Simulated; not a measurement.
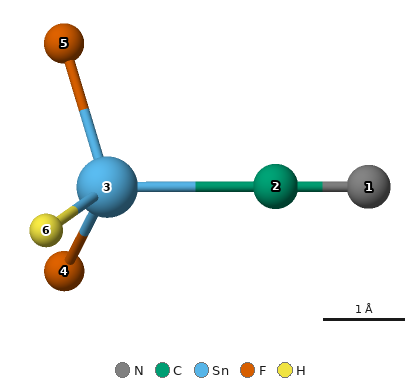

Fig. 1: The input geometry (ball-and-stick view, seen at a tilt; atoms are numbered from 1 in the order of the input). Sticks mark near contacts.

Run report: CHF2NSn, nudged elastic band (part 1 of 2)

- system: CHF2NSn
- method: RKS PBE0-D4/def2-SVP

The run did not end well. It belongs to a series of runs on one base structure; here: band between the two ends.

The input:
```yaml
crystal:
  periodic: [false, false, false]
  atoms:
    - { symbol: "N", position_ang: [1.762117, -1.709057, 1.07836] }
    - { symbol: C, position_ang: [0.998481, -0.958579, 0.633689] }
    - { symbol: Sn, position_ang: [-0.388164, 0.41518, -0.138798] }
    - { symbol: F, position_ang: [-1.794162, -0.634919, -0.913861] }
    - { symbol: F, position_ang: [0.475214, 1.253831, -1.632563] }
    - { symbol: H, position_ang: [-1.011384, 1.569644, 0.927072] }
basis:
  gaussian: { orbitals: def2-SVP }
hamiltonian:
  xc: pbe0
  dispersion: d4
neb:
  order_check: false
  images: 5
  f_tol: 0.03
  max_iterations: 60
  final_atoms:
    - { symbol: "N", position_ang: [0.08920617, 0.25910736, 0.94524528] }
    - { symbol: C, position_ang: [0.83879252, -0.47243049, 1.42004184] }
    - { symbol: Sn, position_ang: [-1.26413329, 1.11605314, -1.09042936] }
    - { symbol: F, position_ang: [-1.66985731, -0.798679, -1.24394133] }
    - { symbol: F, position_ang: [0.50363813, 0.99564332, -1.93576348] }
    - { symbol: H, position_ang: [1.54445579, -1.16359433, 1.85874604] }
  initial_path:
    images:
      - { positions_ang: [[1.762117, -1.709057, 1.07836], [0.998481, -0.958579, 0.633689], [-0.388164, 0.41518, -0.138798], [-1.794162, -0.634919, -0.913861], [0.475214, 1.253831, -1.632563], [-1.011384, 1.569644, 0.927072]] }
      - { positions_ang: [[1.6903821, -1.58568338, 1.17846913], [0.91785079, -0.85063238, 0.67774093], [-0.46120446, 0.46691771, -0.20010201], [-1.84295592, -0.59551561, -0.9457389], [0.43891313, 1.30890285, -1.68606825], [-0.70088365, 1.19211081, 0.92959809]] }
      - { positions_ang: [[1.6186472, -1.46230976, 1.27857825], [0.83722059, -0.74268575, 0.72179287], [-0.53424492, 0.51865542, -0.26140601], [-1.89174983, -0.55611222, -0.97761679], [0.40261226, 1.36397469, -1.73957349], [-0.39038329, 0.81457762, 0.93212418]] }
      - { positions_ang: [[1.5469123, -1.33893613, 1.37868738], [0.75659038, -0.63473913, 0.7658448], [-0.60728538, 0.57039313, -0.32271002], [-1.94054375, -0.51670883, -1.00949469], [0.36631139, 1.41904654, -1.79307874], [-0.07988294, 0.43704443, 0.93465026]] }
      - { positions_ang: [[1.06101025, -0.80625497, 1.23420668], [0.78399109, -0.58063625, 0.98391048], [-0.82623468, 0.7522798, -0.57861647], [-1.85031494, -0.61069889, -1.08764357], [0.41208697, 1.27791213, -1.84064032], [0.4615633, -0.09650183, 1.24268219]] }
      - { positions_ang: [[0.57510821, -0.2735738, 1.08972598], [0.8113918, -0.52653337, 1.20197616], [-1.04518398, 0.93416647, -0.83452291], [-1.76008613, -0.70468894, -1.16579245], [0.45786255, 1.13677773, -1.8882019], [1.00300955, -0.63004808, 1.55071412]] }
      - { positions_ang: [[0.08920617, 0.25910736, 0.94524528], [0.83879252, -0.47243049, 1.42004184], [-1.26413329, 1.11605314, -1.09042936], [-1.66985731, -0.798679, -1.24394133], [0.50363813, 0.99564332, -1.93576348], [1.54445579, -1.16359433, 1.85874604]] }
```

Machine: 2 threads of Intel Xeon (Granite Rapids), 16 GiB of memory available, shared host.

Launch command:
```bash
dft run input.yaml --threads 2 --pin off --max-ram 3072MiB --backend cpu --events-out ev --progress --plain --runs-dir out
```

What the program printed:
```
Engine: dft, x86_64-unknown-linux-gnu
Functional definition: PBE0
  parameter a = 0.25
  parameter kappa = 0.804
  parameter beta = 0.06672455060314922
  exchange = (1 - a)*pbe_x(kappa = kappa, mu = beta*pi^2/3) + a*exact_x
  correlation = pbe_c(beta = beta)
1029 factors; integrals over basis functions are off by at most 2.8e-4 eV
mean field evaluation 1: about -13787.4289 eV, gradient 5.8e1 eV
mean field evaluation 2: about -13769.6275 eV, gradient 1.1e2 eV
mean field evaluation 4: about -13793.9991 eV, gradient 8.1e0 eV
mean field evaluation 8: about -13794.1870 eV, gradient 4.3e-1 eV
mean field evaluation 16: about -13794.1875 eV, gradient 6.0e-6 eV
mean field -13794.18746931 eV, -506.9270394611 hartree, gradient 7.0e-6 eV, S^2 0.000000; 0 other end points of the search recorded, 0 dependent functions left out
the calculation of the forces begins
reference -13794.18749678 eV, -506.9270404704 hartree; 27, 27 occupied and 60, 60 virtual orbitals, 1029 factors
1028 factors; integrals over basis functions are off by at most 8.1e-4 eV
mean field evaluation 32: about -13795.2179 eV, gradient 2.1e-4 eV
mean field -13795.21786443 eV, -506.9649057833 hartree, gradient 4.8e-5 eV, S^2 0.000000; 0 other end points of the search recorded, 0 dependent functions left out
[... from here on the field's lines of each further geometry are left out, up to the last ...]
NEB iter   1: max|band force component| = 1.324e3 eV/Å  barrier→ = 383.4926 eV  barrier← = 384.5292 eV  Δτ_max = 0.2000 Å  (203 SCF iters)
NEB iter   2: max|band force component| = 4.375e2 eV/Å  barrier→ = 203.8068 eV  barrier← = 204.8434 eV  Δτ_max = 0.1965 Å  (191 SCF iters)
NEB iter   3: max|band force component| = 3.143e2 eV/Å  barrier→ = 127.0156 eV  barrier← = 128.0522 eV  Δτ_max = 0.2000 Å  (169 SCF iters)
NEB iter   4: max|band force component| = 2.283e2 eV/Å  barrier→ = 68.1848 eV  barrier← = 69.2214 eV  Δτ_max = 0.1854 Å  (172 SCF iters)
NEB iter   5: max|band force component| = 1.144e2 eV/Å  barrier→ = 28.9092 eV  barrier← = 29.9458 eV  Δτ_max = 0.1961 Å  (168 SCF iters)
NEB iter   6: max|band force component| = 5.188e1 eV/Å  barrier→ = 13.6922 eV  barrier← = 14.7288 eV  Δτ_max = 0.1964 Å  (174 SCF iters)
NEB iter   7: max|band force component| = 3.185e1 eV/Å  barrier→ = 8.0685 eV  barrier← = 9.1051 eV  Δτ_max = 0.1849 Å  (170 SCF iters)
NEB iter   8: max|band force component| = 2.535e1 eV/Å  barrier→ = 4.9356 eV  barrier← = 5.9722 eV  Δτ_max = 0.1821 Å  (169 SCF iters)
NEB iter   9: max|band force component| = 1.949e1 eV/Å  barrier→ = 3.7119 eV  barrier← = 4.7485 eV  Δτ_max = 0.1749 Å  (165 SCF iters)
NEB iter  10: max|band force component| = 1.240e1 eV/Å  barrier→ = 2.8376 eV  barrier← = 3.8742 eV  Δτ_max = 0.1965 Å  (178 SCF iters)
NEB iter  11: max|band force component| = 1.042e1 eV/Å  barrier→ = 2.4285 eV  barrier← = 3.4651 eV  Δτ_max = 0.2000 Å  (177 SCF iters)
NEB iter  12: max|band force component| = 1.086e1 eV/Å  barrier→ = 1.7496 eV  barrier← = 2.7862 eV  Δτ_max = 0.1022 Å  (175 SCF iters)
NEB iter  13: max|band force component| = 1.011e1 eV/Å  barrier→ = 1.6171 eV  barrier← = 2.6537 eV  Δτ_max = 0.1014 Å  (159 SCF iters)
NEB iter  14: max|band force component| = 5.318e0 eV/Å  barrier→ = 1.4471 eV  barrier← = 2.4837 eV  Δτ_max = 0.1980 Å  (159 SCF iters)
NEB iter  15: max|band force component| = 2.490e0 eV/Å  barrier→ = 1.2902 eV  barrier← = 2.3268 eV  Δτ_max = 0.1999 Å  (166 SCF iters)
NEB iter  16: max|band force component| = 3.075e0 eV/Å  barrier→ = 1.1802 eV  barrier← = 2.2168 eV  Δτ_max = 0.0949 Å  (172 SCF iters)
NEB iter  17: max|band force component| = 3.196e0 eV/Å  barrier→ = 1.1617 eV  barrier← = 2.1983 eV  Δτ_max = 0.0486 Å  (158 SCF iters)
NEB iter  18: max|band force component| = 1.722e0 eV/Å  barrier→ = 1.1060 eV  barrier← = 2.1426 eV  Δτ_max = 0.0996 Å  (161 SCF iters)
NEB iter  19: max|band force component| = 1.286e0 eV/Å  barrier→ = 1.0425 eV  barrier← = 2.0791 eV  Δτ_max = 0.0982 Å  (157 SCF iters)
NEB iter  20: max|band force component| = 8.836e-1 eV/Å  barrier→ = 1.0055 eV  barrier← = 2.0421 eV  Δτ_max = 0.0967 Å  (156 SCF iters)
NEB iter  21: max|band force component| = 9.070e-1 eV/Å  barrier→ = 1.0044 eV  barrier← = 2.0410 eV  Δτ_max = 0.0997 Å  (153 SCF iters)
NEB iter  22: max|band force component| = 1.861e0 eV/Å  barrier→ = 1.0801 eV  barrier← = 2.1167 eV  Δτ_max = 0.0484 Å  (155 SCF iters)
NEB iter  23: max|band force component| = 9.421e-1 eV/Å  barrier→ = 1.0489 eV  barrier← = 2.0855 eV  Δτ_max = 0.0974 Å  (158 SCF iters)
NEB iter  24: max|band force component| = 6.628e-1 eV/Å  barrier→ = 1.0911 eV  barrier← = 2.1277 eV  Δτ_max = 0.1924 Å  (156 SCF iters)
NEB iter  25: max|band force component| = 1.078e0 eV/Å  barrier→ = 1.1917 eV  barrier← = 2.2283 eV  Δτ_max = 0.1943 Å  (166 SCF iters)
NEB iter  26: max|band force component| = 1.106e0 eV/Å  barrier→ = 1.2104 eV  barrier← = 2.2470 eV  Δτ_max = 0.1951 Å  (163 SCF iters)
NEB iter  27: max|band force component| = 1.729e0 eV/Å  barrier→ = 1.1840 eV  barrier← = 2.2206 eV  Δτ_max = 0.1994 Å  (164 SCF iters)
NEB iter  28: max|band force component| = 2.953e0 eV/Å  barrier→ = 1.2711 eV  barrier← = 2.3077 eV  Δτ_max = 0.0993 Å  (163 SCF iters)
NEB iter  29: max|band force component| = 1.829e0 eV/Å  barrier→ = 1.2369 eV  barrier← = 2.2735 eV  Δτ_max = 0.2000 Å  (156 SCF iters)
NEB iter  30: max|band force component| = 1.794e0 eV/Å  barrier→ = 1.2538 eV  barrier← = 2.2904 eV  Δτ_max = 0.1950 Å  (161 SCF iters)
NEB iter  31: max|band force component| = 1.637e0 eV/Å  barrier→ = 1.3286 eV  barrier← = 2.3652 eV  Δτ_max = 0.2000 Å  (167 SCF iters)
NEB iter  32: max|band force component| = 6.802e0 eV/Å  barrier→ = 1.2571 eV  barrier← = 2.2937 eV  Δτ_max = 0.0977 Å  (159 SCF iters)
NEB iter  33: max|band force component| = 5.165e0 eV/Å  barrier→ = 1.2254 eV  barrier← = 2.2620 eV  Δτ_max = 0.1981 Å  (160 SCF iters)
NEB iter  34: max|band force component| = 2.241e0 eV/Å  barrier→ = 1.4422 eV  barrier← = 2.4788 eV  Δτ_max = 0.2000 Å  (171 SCF iters)
NEB iter  35: max|band force component| = 1.076e0 eV/Å  barrier→ = 1.4938 eV  barrier← = 2.5304 eV  Δτ_max = 0.2000 Å  (165 SCF iters)
NEB iter  36: max|band force component| = 1.251e0 eV/Å  barrier→ = 1.5036 eV  barrier← = 2.5402 eV  Δτ_max = 0.2000 Å  (156 SCF iters)
NEB iter  37: max|band force component| = 1.343e0 eV/Å  barrier→ = 1.5023 eV  barrier← = 2.5389 eV  Δτ_max = 0.2000 Å  (162 SCF iters)
NEB iter  38: max|band force component| = 1.216e0 eV/Å  barrier→ = 1.4974 eV  barrier← = 2.5339 eV  Δτ_max = 0.1015 Å  (160 SCF iters)
NEB iter  39: max|band force component| = 9.871e-1 eV/Å  barrier→ = 1.4917 eV  barrier← = 2.5283 eV  Δτ_max = 0.2000 Å  (150 SCF iters)
NEB iter  40: max|band force component| = 1.214e0 eV/Å  barrier→ = 1.5703 eV  barrier← = 2.6069 eV  Δτ_max = 0.1024 Å  (172 SCF iters)
NEB iter  41: max|band force component| = 7.134e-1 eV/Å  barrier→ = 1.5886 eV  barrier← = 2.6252 eV  Δτ_max = 0.0503 Å  (157 SCF iters)
NEB iter  42: max|band force component| = 7.630e-1 eV/Å  barrier→ = 1.5945 eV  barrier← = 2.6311 eV  Δτ_max = 0.0505 Å  (159 SCF iters)
NEB iter  43: max|band force component| = 9.943e-1 eV/Å  barrier→ = 1.6021 eV  barrier← = 2.6387 eV  Δτ_max = 0.1008 Å  (160 SCF iters)
NEB iter  44: max|band force component| = 1.050e0 eV/Å  barrier→ = 1.6080 eV  barrier← = 2.6446 eV  Δτ_max = 0.2000 Å  (149 SCF iters)
NEB iter  45: max|band force component| = 1.883e0 eV/Å  barrier→ = 1.6133 eV  barrier← = 2.6499 eV  Δτ_max = 0.0981 Å  (169 SCF iters)
NEB iter  46: max|band force component| = 1.023e0 eV/Å  barrier→ = 1.6230 eV  barrier← = 2.6596 eV  Δτ_max = 0.2000 Å  (161 SCF iters)
NEB iter  47: max|band force component| = 1.143e0 eV/Å  barrier→ = 1.6895 eV  barrier← = 2.7261 eV  Δτ_max = 0.0820 Å  (167 SCF iters)
NEB iter  48: max|band force component| = 4.898e-1 eV/Å  barrier→ = 1.7217 eV  barrier← = 2.7583 eV  CI = image 1  Δτ_max = 0.1978 Å  (157 SCF iters)
NEB iter  49: max|band force component| = 9.702e-1 eV/Å  barrier→ = 1.6154 eV  barrier← = 2.6520 eV  CI = image 1  Δτ_max = 0.0992 Å  (167 SCF iters)
NEB iter  50: max|band force component| = 1.302e0 eV/Å  barrier→ = 1.7934 eV  barrier← = 2.8300 eV  CI = image 1  Δτ_max = 0.0502 Å  (157 SCF iters)
NEB iter  51: max|band force component| = 1.066e0 eV/Å  barrier→ = 1.8476 eV  barrier← = 2.8842 eV  CI = image 1  Δτ_max = 0.0503 Å  (160 SCF iters)
NEB iter  52: max|band force component| = 1.044e0 eV/Å  barrier→ = 1.9120 eV  barrier← = 2.9486 eV  CI = image 1  Δτ_max = 0.1004 Å  (158 SCF iters)
NEB iter  53: max|band force component| = 1.004e0 eV/Å  barrier→ = 2.0134 eV  barrier← = 3.0500 eV  CI = image 1  Δτ_max = 0.2000 Å  (159 SCF iters)
NEB iter  54: max|band force component| = 9.477e-1 eV/Å  barrier→ = 2.1327 eV  barrier← = 3.1693 eV  CI = image 1  Δτ_max = 0.2000 Å  (167 SCF iters)
NEB iter  55: max|band force component| = 7.086e-1 eV/Å  barrier→ = 2.0760 eV  barrier← = 3.1126 eV  CI = image 1  Δτ_max = 0.2000 Å  (157 SCF iters)
NEB iter  56: max|band force component| = 1.124e0 eV/Å  barrier→ = 1.8816 eV  barrier← = 2.9182 eV  CI = image 1  Δτ_max = 0.1032 Å  (162 SCF iters)
NEB iter  57: max|band force component| = 9.624e-1 eV/Å  barrier→ = 1.8836 eV  barrier← = 2.9202 eV  CI = image 1  Δτ_max = 0.1033 Å  (156 SCF iters)
NEB iter  58: max|band force component| = 8.972e-1 eV/Å  barrier→ = 1.8327 eV  barrier← = 2.8693 eV  CI = image 1  Δτ_max = 0.0492 Å  (159 SCF iters)
NEB iter  59: max|band force component| = 7.171e-1 eV/Å  barrier→ = 1.7869 eV  barrier← = 2.8235 eV  CI = image 1  Δτ_max = 0.0493 Å  (156 SCF iters)
the calculation of the forces begins
reference -13794.62466282 eV, -506.9431060261 hartree; 27, 27 occupied and 60, 60 virtual orbitals, 1029 factors
these checks for a lower state are left out or cut short: starts, cluster_reference, orbital_swaps, neighbouring_geometries, increment
1029 factors; integrals over basis functions are off by at most 1.2e-3 eV
mean field -13794.61879139 eV, -506.9428902550 hartree, gradient 1.9e-5 eV, S^2 0.000000; 0 other end points of the search recorded, 0 dependent functions left out
the calculation of the forces begins
reference -13794.61881679 eV, -506.9428911886 hartree; 27, 27 occupied and 60, 60 virtual orbitals, 1029 factors
NEB iter  60: max|band force component| = 6.637e-1 eV/Å  barrier→ = 1.7505 eV  barrier← = 2.7871 eV  CI = image 1  Δτ_max = 0.1014 Å  (155 SCF iters)
```

Cost: the PBE0-D4/def2-SVP path search behind this (6 atoms in its input) lasted 6 min of wall time on 2 threads of Intel Xeon 6975P-C (Granite Rapids). The machine was shared with other jobs. The program was a development build.
